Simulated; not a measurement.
# What other settings do to the phonons of TiZnSe3 (model cell, started as cubic perovskite with Ti in the octahedra)

Which inputs matter for the phonons of TiZnSe3 (model cell, started as cubic perovskite with Ti in the octahedra), and which break the run?

Program: an electronic-structure code. Level of theory: DFT PBE, scalar-relativistic, plane waves, PAW; PAW set soft_1. Results are calculated unless marked as measured.

The structure was built from a prototype and need not be the compound's stable phase.

## Step 1: Set-up

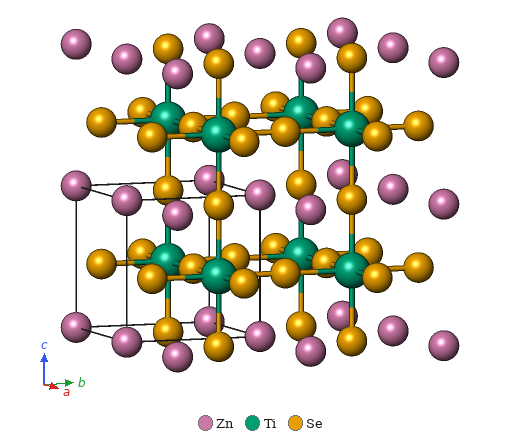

The starting structure, seen slightly off an axis (zinc pink, titanium teal, selenium orange). 2×2×2 cells are drawn. Some periodic images of atoms are drawn too.

Structure file:

```cif
data_structure
_symmetry_space_group_name_H-M 'P 1'
_symmetry_Int_Tables_number 1
_cell_length_a 4.9564
_cell_length_b 4.9564
_cell_length_c 4.9564
_cell_angle_alpha 90.000
_cell_angle_beta 90.000
_cell_angle_gamma 90.000
_cell_volume 121.76
loop_
_atom_site_label
_atom_site_type_symbol
_atom_site_fract_x
_atom_site_fract_y
_atom_site_fract_z
_atom_site_occupancy
Zn1 Zn 0.00000 0.00000 0.00000 1
Ti2 Ti 0.50000 0.50000 0.50000 1
Se3 Se 0.50000 0.50000 0.00000 1
Se4 Se 0.50000 0.00000 0.50000 1
Se5 Se 0.00000 0.50000 0.50000 1
```

## Step 2: Modes at Γ

The cell comes from relaxations at this level that are not shown. The zone centre comes first: it holds the modes that light can see, as far as symmetry allows. No field response is asked, since the mesh shows no gap.

Contents of input.yaml:

```yaml
crystal:
  lattice:
    - [4.9563954824, 0.0, 0.0]
    - [0.0, 4.9563954824, 0.0]
    - [0.0, 0.0, 4.9563954824]
  atoms:
    - { symbol: Zn, position: [0.0, 0.0, 0.0] }
    - { symbol: Ti, position: [0.5, 0.5, 0.5] }
    - { symbol: Se, position: [0.5, 0.5, 0.0] }
    - { symbol: Se, position: [0.5, 0.0, 0.5] }
    - { symbol: Se, position: [0.0, 0.5, 0.5] }
kpoints:
  mp_grid: { grid: [8, 8, 8] }
hamiltonian:
  xc: pbe
  pseudopotentials: { kind: paw, paw: { folder: soft_1 } }
scf:
  occupations: { method: methfessel_paxton, width: 0.2 }
output:
  eigenvalues: true
phonons:
  method: dfpt
```

On the command line:

```
$ dft run input.yaml --threads 4 --pin off --max-ram 16384MiB --backend cpu --events-out ev --progress --plain --runs-dir out
```

Numbers of over 12 decimals in the logs are rounded to 6 here.

Output:

```text
zone centre: on kpoints.mp_grid the ground state, and the responses unless they are solved on pairs of k-points, stand on 125 of the mesh's 512 k-points, reduced under 8 symmetry operations, with k and −k counted as one. Each operation leaves every solved displacement unchanged or reverses it
Engine: dft, aarch64-unknown-linux-gnu
Pseudopotentials: kind: paw
Pseudopotential: Zn, paw, valence charge 12, recommended cutoff 420 eV (normal), soft_1/Zn.paw
Pseudopotential: Ti, paw, valence charge 12, recommended cutoff 420 eV (normal), soft_1/Ti.paw
Pseudopotential: Se, paw, valence charge 16, recommended cutoff 420 eV (normal), soft_1/Se.paw
Functional definition: PBE
  parameter kappa = 0.804
  parameter beta = 0.066725
  exchange = pbe_x(kappa = kappa, mu = beta*pi^2/3)
  correlation = pbe_c(beta = beta)
Crystal: 5 atoms, lattice volume = 121.758 Å³
Basis set: ecut = 420 eV, 2373 PW (Γ), exchange–correlation on 72×72×72 points (8 copies of the dense FFT grid, shifted against one another)
Bands: 44, of which v1, the nominal top of the filled ones, is band 36 counted from 1 (35 counted from 0)
Symmetry: 48 space group operations
k-points: 125 of 512 (irreducible under 8 space group operations)
Non-local potential: Zn, projectors of the file, l = 0: 2, l = 1: 2, l = 2: 3, l = 3: 1
Non-local potential: Ti, projectors of the file, l = 0: 3, l = 1: 2, l = 2: 3, l = 3: 1
Non-local potential: Se, projectors of the file, l = 0: 2, l = 1: 2, l = 2: 3, l = 3: 1
PAW form: soft (Blöchl's): semilocal exchange-correlation on the pseudo side does not see the compensation charge
PAW one-centre angular grid: Zn, 590 points (default); XC on 64 Gauss nodes
PAW one-centre angular grid: Ti, 590 points (default); XC on 64 Gauss nodes
PAW one-centre angular grid: Se, 590 points (default); XC on 64 Gauss nodes
Initial density: superposition of atomic densities (chi_scale 0.1, normalization cell, long waves kept (reshape's long-wave potential 0.00 eV rms))
Initial wavefunctions: pseudopotential atomic-orbital guess
Functional: x = pbe(κ = 0.804, μ = 0.219515), c = pbe(β = 0.066725)
SCF iter   1: F=—  HF=-22231.935849 eV  |F-HF|=—  |Δ(HF+E_count)|=         —  Δρ=1.76e-1  dr2=7.24e1  ethr=3.10e-3  ⟨swp⟩=6.0  Hψ=19416  notcnv=0
preconditioner: auto → LDOS  [metal: Δε(μ)=0.051 eV  Ē_g=7.949 eV  σ=0.200 eV  W_gap=0.21  n_scr=26 (ndim 8)  ℏωp=19.6 eV  f_vac=0.011  D(μ)=4.63/eV (n_scr^D=32)  β→1.0]
SCF iter   2: F=—  HF=-22228.384796 eV  |F-HF|=—  |Δ(HF+E_count)|=    3.55e0  S|Δr|=    0.00e0  Δρ=7.20e-2  dr2=4.29e0  ethr=3.10e-3  ⟨swp⟩=3.0  Hψ=11711  notcnv=0  defer=73
SCF iter   3: F=—  HF=-22227.731613 eV  |F-HF|=—  |Δ(HF+E_count)|=   6.53e-1  S|Δr|=    0.00e0  Δρ=4.41e-2  dr2=2.46e0  ethr=3.10e-3  ⟨swp⟩=3.1  Hψ=10593  notcnv=0  defer=271
SCF iter   4: F=—  HF=-22227.177096 eV  |F-HF|=—  |Δ(HF+E_count)|=   5.55e-1  S|Δr|=    0.00e0  Δρ=1.25e-2  dr2=3.16e-1  ethr=3.10e-3  ⟨swp⟩=2.0  Hψ=8965  notcnv=0  defer=285
SCF iter   5: F=—  HF=-22227.141301 eV  |F-HF|=—  |Δ(HF+E_count)|=   3.58e-2  S|Δr|=    0.00e0  Δρ=1.93e-3  dr2=8.38e-3  ethr=4.39e-4  ⟨swp⟩=2.0  Hψ=7060  notcnv=0  defer=269
SCF iter   6: F=—  HF=-22227.140866 eV  |F-HF|=—  |Δ(HF+E_count)|=   4.34e-4  S|Δr|=    0.00e0  Δρ=5.47e-4  dr2=2.49e-4  ethr=1.16e-5  ⟨swp⟩=2.5  Hψ=8759  notcnv=0  defer=269
SCF iter   7: F=—  HF=-22227.140845 eV  |F-HF|=—  |Δ(HF+E_count)|=   2.18e-5  S|Δr|=    0.00e0  Δρ=1.70e-4  dr2=5.70e-5  ethr=3.46e-7  ⟨swp⟩=2.0  Hψ=9608  notcnv=0  defer=269
SCF iter   8: F=—  HF=-22227.140832 eV  |F-HF|=—  |Δ(HF+E_count)|=   1.22e-5  S|Δr|=    0.00e0  Δρ=5.09e-5  dr2=5.32e-6  ethr=7.91e-8  ⟨swp⟩=2.0  Hψ=9601  notcnv=0  defer=269
SCF iter   9: F=—  HF=-22227.140831 eV  |F-HF|=—  |Δ(HF+E_count)|=   1.24e-6  S|Δr|=    0.00e0  Δρ=1.08e-5  dr2=2.93e-7  ethr=7.40e-9  ⟨swp⟩=1.6  Hψ=5350  notcnv=0  defer=269
SCF iter  10: F=—  HF=-22227.140831 eV  |F-HF|=—  |Δ(HF+E_count)|=   9.81e-9  S|Δr|=    0.00e0  Δρ=2.87e-6  dr2=1.41e-8  ethr=4.07e-10  ⟨swp⟩=2.0  Hψ=6177  notcnv=0  defer=269
SCF iter  11: F=—  HF=-22227.140831 eV  |F-HF|=—  |Δ(HF+E_count)|=   2.72e-9  S|Δr|=    0.00e0  Δρ=8.38e-7  dr2=1.21e-9  ethr=1.95e-11  ⟨swp⟩=2.0  Hψ=6916  notcnv=0  defer=269
SCF iter  12: F=—  HF=-22227.140831 eV  |F-HF|=—  |Δ(HF+E_count)|=  1.31e-10  S|Δr|=    0.00e0  Δρ=2.16e-7  dr2=7.74e-11  ethr=1.68e-12  ⟨swp⟩=2.0  Hψ=7276  notcnv=0  defer=269
SCF iter  13: F=-22227.140831 eV  HF=-22227.140831 eV  |F-HF|=0.00e0  |Δ(HF+E_count)|=  7.28e-12  S|Δr|=    0.00e0  Δρ=2.53e-8  dr2=9.39e-13  ethr=1.00e-12  ⟨swp⟩=10.6  Hψ=26417  notcnv=0
SCF 1 converged in 13 iterations: F = -22227.140831 eV  dr2 = 9.39e-13
  greatest PAW one-centre occupation: 1.000 electrons in one spin orbital (limit 2), on the Se atom at site 3 (counted from 0), in its partial waves of l = 2
DFPT response loops at Γ: preconditioner auto → Kerker (q_TF=auto, 2.500 Å⁻¹) (partly filled bands, converged f_vac=0.022); β = 1.00, the filter's whole step (`scf.mixing.beta` (0.50) is not read by the response loops under this deck's `scf.mixing.preconditioner`; to damp them name `kerker` or `kerker_dos`, under which they read `scf.mixing.beta`, and type it under 1.00, their step now; both keys bind the ground state too); Broyden in place of MSR1
SCF converged after 13 iterations
Stability not checked: this state was not tested for a lower state beside it, because cold or Methfessel-Paxton smearing, or corrected tetrahedra, fill the levels in a way that the test cannot read (fill_not_monotonic; see scf.lower_state_search)
Free energy (F): -22227.140831 eV
Harris-Foulkes:  -22227.140831 eV  (|F-HF|=0.00e0)
Internal energy: -22227.149335 eV  (E = F + TS)
E sigma→0 (E₀):  -22227.142957 eV
Entropy (-TS):   0.008504 eV (1.701 meV/atom)
Fermi energy:    6.944286 eV
--- Per-component energies (eV) ---
  E_band       = -1409.760446
  E_kinetic    = 754.135551
  E_local      = -11439.684366  (includes V_loc(G=0)·N_el)
  E_nonlocal   = -181.079094
  E_hartree    = 5538.714021
  E_xc         = -446.247862
  E_vxc        = -462.621076  (∫ρ·V_xc dr)
  E_paw        = -9330.036525  (= ΣΔE_a)
  E_vpaw       = -1157.938007  (= ΣTr[D̂ρ^β])
  E_aug_tail   = -0.001493  (compensation charges beyond the density's cutoff)
  E_ewald      = -7122.949566
  E_smearing   = 0.008504  (= −TS)
  E_closure    = 0.000000  (closes the sum)
  Σ components = -22227.140831   (vs F -22227.140831, Δ=0.00e0)
--- Band table (eV; the first three rows and the last of 125) ---
  k-point 0: bands = [... 32 lower, 6.2209, 6.2209, 6.8977, 6.8977, 6.8977, 7.1940, 7.1940, 7.1940, ... 4 higher]
  k-point 1: bands = [... 32 lower, 5.9228, 6.1428, 6.6703, 6.7259, 6.7259, 7.1982, 7.6822, 7.6822, ... 4 higher]
  k-point 2: bands = [... 32 lower, 5.3499, 5.9681, 6.7213, 6.7213, 6.9674, 7.2086, 8.2763, 8.2763, ... 4 higher]
  k-point 124: bands = [... 32 lower, 3.7473, 5.2714, 7.7060, 7.7060, 7.7060, 8.7582, 8.7582, 8.7582, ... 4 higher]
--- Phonons (Γ-DFPT): 4 representative perturbations + reference, on 125 of 512 k-points (Σ response iterations 13) ---
  k mesh reduced under 8 symmetry operations, with k and −k counted as one. Each operation leaves every solved displacement unchanged or reverses it
  ASR residual: 2.209e-5 → 0.000e0 eV/Å²; symmetrization residual: 1.684e-5 eV/Å²
  ASR residual per site (eV/Å²): 2.28e-6 1.90e-5 2.21e-5 2.21e-5 2.21e-5
  Γ frequencies (cm⁻¹): -143.82 -143.82 -143.82 -76.84 -76.84 -76.84 -60.41 -60.41 -60.41 0.00 0.00 0.00 194.58 194.58 194.58
  non-analytic LO–TO correction: not included (Born effective charges unavailable; polar crystals: no LO–TO splitting at Γ)
```

Elapsed: 1.8 min, on 4 threads of Arm Neoverse V1, shared host; peak memory 2.4 GiB.

The column dr2 measures how far the density is from self-consistency, as an energy; F and HF (Harris–Foulkes) agree once it is small.

Numbers from this step:

* volume per atom: 24.35 Å³
* gap on the k-mesh: 0 eV
* sum-rule residual before enforcement: 2.21e-5 eV/Å²
* point group: m-3m
* highest optical mode at the zone centre (no LO-TO term): 194.6 cm⁻¹
* lowest optical zone-centre mode: -143.8 cm⁻¹

Patterns of degenerate modes are one choice out of their space. Modes at Γ, with each element's share of the kinetic energy (negative means imaginary):

```csv
mode,frequency (cm⁻¹),symmetry,Zn %,Ti %,Se %
1,-143.8,T1u,5,62,33
2,-143.8,T1u,5,62,33
3,-143.8,T1u,5,62,33
4,-76.8,T2u,0,0,100
5,-76.8,T2u,0,0,100
6,-76.8,T2u,0,0,100
7,-60.4,T1u,76,14,10
8,-60.4,T1u,76,14,10
9,-60.4,T1u,76,14,10
10,0.0,acoustic,19,14,68
11,0.0,acoustic,19,14,68
12,0.0,acoustic,19,14,68
13,194.6,T1u,0,11,89
14,194.6,T1u,0,11,89
15,194.6,T1u,0,11,89
```

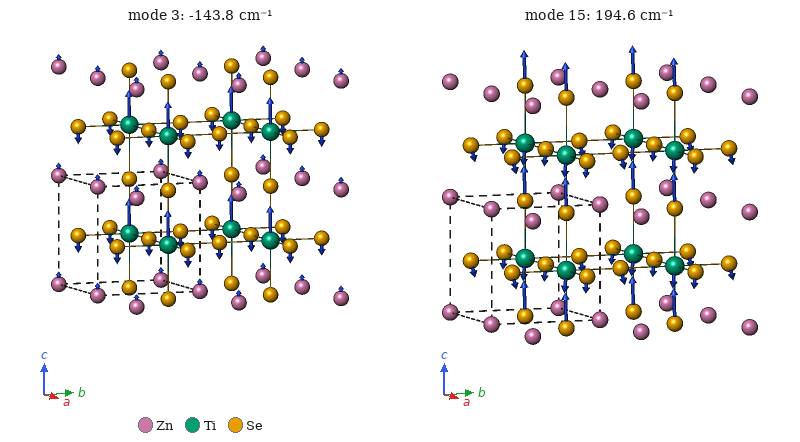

Displacement patterns of modes 3 and 15 at Γ; arrows are exaggerated. 2×2×2 cells are drawn. Some periodic images of atoms are drawn too.

Before it was imposed, the acoustic sum rule was missed by 2.2e-5 eV/Å². Small misses are needed for a sound result but don't prove that mesh and cutoff are converged. The lowest optical mode is imaginary, 143.8i cm⁻¹, so the energy falls along it.

## Step 3: Response at finite wavevector

Stability and thermal properties need the whole zone. Linear response on a 2×2×2 q mesh gives force constants as far as a supercell of that size would.

Changes to input.yaml since step 2:

```diff
@@ -22 +22,8 @@
   method: dfpt
+  qmesh: [2, 2, 2]
+  temperatures: { t_max: 1000, t_step: 50 }
+  qpath:
+    path:
+      - [[0.0, 0.0, 0.0], [0.0, 0.5, 0.0], [0.5, 0.5, 0.0], [0.0, 0.0, 0.0], [0.5, 0.5, 0.5], [0.0, 0.5, 0.0]]
+      - [[0.5, 0.5, 0.5], [0.5, 0.5, 0.0]]
+    npoints: 10
```

Output:

```text
[...]
Crystal: 5 atoms, lattice volume = 121.758 Å³
Basis set: ecut = 420 eV, 2373 PW (Γ), exchange–correlation on 72×72×72 points (8 copies of the dense FFT grid, shifted against one another)
Bands: 44, of which v1, the nominal top of the filled ones, is band 36 counted from 1 (35 counted from 0)
Symmetry: 48 space group operations
k-points: 35 of 512
[...]
SCF iter   1: F=—  HF=-22231.935844 eV  |F-HF|=—  |Δ(HF+E_count)|=         —  Δρ=1.76e-1  dr2=7.24e1  ethr=3.10e-3  ⟨swp⟩=5.9  Hψ=5405  notcnv=0
[...]
SCF iter  13: F=-22227.140831 eV  HF=-22227.140831 eV  |F-HF|=0.00e0  |Δ(HF+E_count)|=  3.64e-12  S|Δr|=    0.00e0  Δρ=2.53e-8  dr2=9.39e-13  ethr=1.00e-12  ⟨swp⟩=10.5  Hψ=7377  notcnv=0
SCF 1 converged in 13 iterations: F = -22227.140831 eV  dr2 = 9.39e-13
[...]
iter 1 solved again at ethr=8.78e-8 eV; its pass at ethr=3.10e-3 eV (dr2=6.32e-5 eV) is discarded
SCF iter   1: F=—  HF=-22227.140833 eV  |F-HF|=—  |Δ(HF+E_count)|=         —  Δρ=2.98e-7  dr2=1.69e-10  ethr=8.78e-8  ⟨swp⟩=3.0  Hψ=9462  notcnv=0
eigensolver tolerance schedule: the retry pair's looser diagonalisation over-reported the residual by 374626.69 of it (diagonalisation noise at an unbounded share of the residual, at the tolerance the schedule requests for it); recorded, not acted on — ethr = c·dr2/N_el stays at c = 1.0e-1
[...]
SCF iter   2: F=—  HF=-22227.140831 eV  |F-HF|=—  |Δ(HF+E_count)|=   1.53e-6  S|Δr|=    0.00e0  Δρ=4.26e-7  dr2=2.15e-10  ethr=1.00e-12  ⟨swp⟩=3.2  Hψ=3933  notcnv=0
[...]
SCF iter   5: F=-22227.140831 eV  HF=-22227.140831 eV  |F-HF|=1.09e-11  |Δ(HF+E_count)|=  7.28e-12  S|Δr|=    0.00e0  Δρ=7.04e-8  dr2=9.39e-12  ethr=1.00e-12  ⟨swp⟩=2.1  Hψ=3588  notcnv=0
SCF 2 converged in 5 iterations: F = -22227.140831 eV  dr2 = 9.39e-12
[...]
phonons: the bands overlap, so this run is a metal and interpolates without the dipole-dipole term. If the crystal is really an insulator or semiconductor, its LO-TO splitting is missing
NSCF: frozen V_eff on 35 k-points
[...]
DFPT response loops at q = (0, 0, 0) (fractional): preconditioner auto → Kerker (q_TF=auto, 2.500 Å⁻¹) (partly filled bands, converged f_vac=0.022); β = 1.00, the filter's whole step (`scf.mixing.beta` (0.50) is not read by the response loops under this deck's `scf.mixing.preconditioner`; to damp them name `kerker` or `kerker_dos`, under which they read `scf.mixing.beta`, and type it under 1.00, their step now; both keys bind the ground state too); Broyden in place of MSR1
[...]
SCF converged after 13 iterations
[...]
Free energy (F): -22227.140831 eV
[...]
Internal energy: -22227.149335 eV  (E = F + TS)
E sigma→0 (E₀):  -22227.142957 eV
Entropy (-TS):   0.008504 eV (1.701 meV/atom)
Fermi energy:    6.944286 eV
[...]
--- Band table (eV; the first three rows and the last of 35) ---
  k-point 0: bands = [... 32 lower, 6.2209, 6.2209, 6.8977, 6.8977, 6.8977, 7.1940, 7.1940, 7.1940, ... 4 higher]
  k-point 1: bands = [... 32 lower, 5.9228, 6.1428, 6.6703, 6.7259, 6.7259, 7.1982, 7.6822, 7.6822, ... 4 higher]
  k-point 2: bands = [... 32 lower, 5.3499, 5.9681, 6.7213, 6.7213, 6.9674, 7.2086, 8.2763, 8.2763, ... 4 higher]
  k-point 34: bands = [... 32 lower, 3.7473, 5.2714, 7.7060, 7.7060, 7.7060, 8.7582, 8.7582, 8.7582, ... 4 higher]
--- Phonons (Γ-DFPT): 4 representative perturbations + reference (Σ response iterations 13) ---
  ASR residual: 2.326e-5 → 0.000e0 eV/Å²; symmetrization residual: 1.623e-5 eV/Å²
  ASR residual per site (eV/Å²): 4.73e-6 1.45e-5 2.33e-5 2.33e-5 2.33e-5
[...]
--- Phonons (arbitrary-q DFPT): 4 irreducible q on the 2×2×2 mesh ---
  q = [0.0000, 0.0000, 0.0000] (star 1, of the zone-centre solve; hermiticity 4.23e-6, symmetrization 5.53e-12): -143.82 -143.82 -143.82 -76.84 -76.84 -76.84 -60.41 -60.41 -60.41 0.00 0.00 0.00 194.58 194.58 194.58
  q = [0.0000, 0.0000, -0.5000] (star 3, 9 solved perturbations in 975 linear systems a pass and spin channel, the states on 125 of 512 k-point pairs; hermiticity 2.19e-6, symmetrization 5.07e-12): -105.39 -105.39 -84.93 -64.97 -64.97 -57.70 -35.39 -35.39 -14.20 42.49 42.49 204.43 204.43 205.10 213.71
[...]
sum rule: each row above includes the acoustic sum rule's correction from the zone centre's row sums; it moved no ω² by more than (0.29 cm⁻¹)²
  mesh force constants: q→R imaginary residual 3.55e-18; ASR residual 2.326e-5 → 0.000e0 eV/Å²; symmetrization residual 1.243e-14 eV/Å²
  interpolated dispersion: 62 rows × 15 modes
  density of states and harmonic sums: on the 14×14×14 q-mesh, interpolated from the force constants of a 2×2×2 supercell (no non-analytic term)
  largest difference from the sums on the solved wave vectors: F 2.56e-1 eV, S 3.54e-4 and C_V 1.01e-4 eV/K
  zero-point energy: 0.068135 eV/cell   skipped modes (ω ≤ 0): 870, of them read as no rigid motion or as one in doubt: 867 (7.101e0 modes/cell left out, lowest -143.82 cm⁻¹)   left out of the sums: 4.73e-1 of the cell's modes: C_V's classical limit lies that fraction below 3 k_B per atom; for a crystal, a wire or a layer, F and S can be off by more, and a phonons.interpolated_qmesh denser along its periods is the remedy for the sampling
```

Wall time 8.1 min (4 threads); peak memory 1.9 GiB; 32 min of CPU time.

This step gave:

```yaml
sum_rule_residual_before_enforcement: 2.33e-5 eV/Å²
lowest_frequency_on_the_path: -143.8 cm⁻¹
highest_frequency_on_the_path_or_at_a_solved_wavevector: 251.7 cm⁻¹
lowest_mode_on_the_q_mesh_acoustic_modes_at_gamma_apart: -143.8 cm⁻¹
```

Frequencies (cm⁻¹) solved at each irreducible wavevector; negative means imaginary. Frequencies by wavevector, by row:

```csv
q in reciprocal lattice units,star,mode 1,mode 2,mode 3,mode 4,mode 13,mode 14,mode 15
0 0 0,1,-143.8,-143.8,-143.8,-76.8,194.6,194.6,194.6
0 0 -0.5,3,-105.4,-105.4,-84.9,-65,204.4,205.1,213.7
0 -0.5 -0.5,3,-108,-80.5,-80.5,-67.5,196.2,222.2,232.1
-0.5 -0.5 -0.5,1,-113.6,-113.6,-113.6,-60.9,198.4,198.4,251.7
```

Symmetry leaves 4 wavevectors to solve. The lowest mode among them, the acoustic zeros apart, lies at Γ and is imaginary, 143.8i cm⁻¹, so the energy falls along it.

## Step 4: Test: Raman by displacements

The change under test: Raman by displacements. Against the base run the input also has a cap on SCF iterations.

This step: DFT PBE, scalar-relativistic, plane waves, PAW.

input.yaml, the sections that differ from step 3:

```yaml
scf:
  occupations: { method: methfessel_paxton, width: 0.2 }
  max_iter: 90
phonons:
  method: fd
  supercell: [1, 1, 1]
  raman: true
# crystal, kpoints, hamiltonian, output: as in step 3
```

Output:

```text
Error: invalid value for `phonons.raman`: set with method: fd — Raman tensors are formed of the response to a field inside a basis, which finite displacements do not solve; remove raman or use method: dfpt
```

Elapsed: 0.03 s, on 4 threads; peak memory 0.03 GiB.

The program refused the input before any cycle.

The program's message: “Error: invalid value for `phonons.raman`: set with method: fd — Raman tensors are formed of the response to a field inside a basis, which finite displacements do not solve; remove raman or use method: …”

The fault put into the input: Raman tensors asked of finite displacements.

[end of part 1 of 2]

[Logs are printed without paths, hosts, clocks, repeated set-up lines and the standing remarks that a program may print on its own settings, such as how far it seeks lower states.]

[Hosts, paths, dates, database ids (printed as entryN), source tags and the programs' standing remarks are cut or masked in the printed files.]
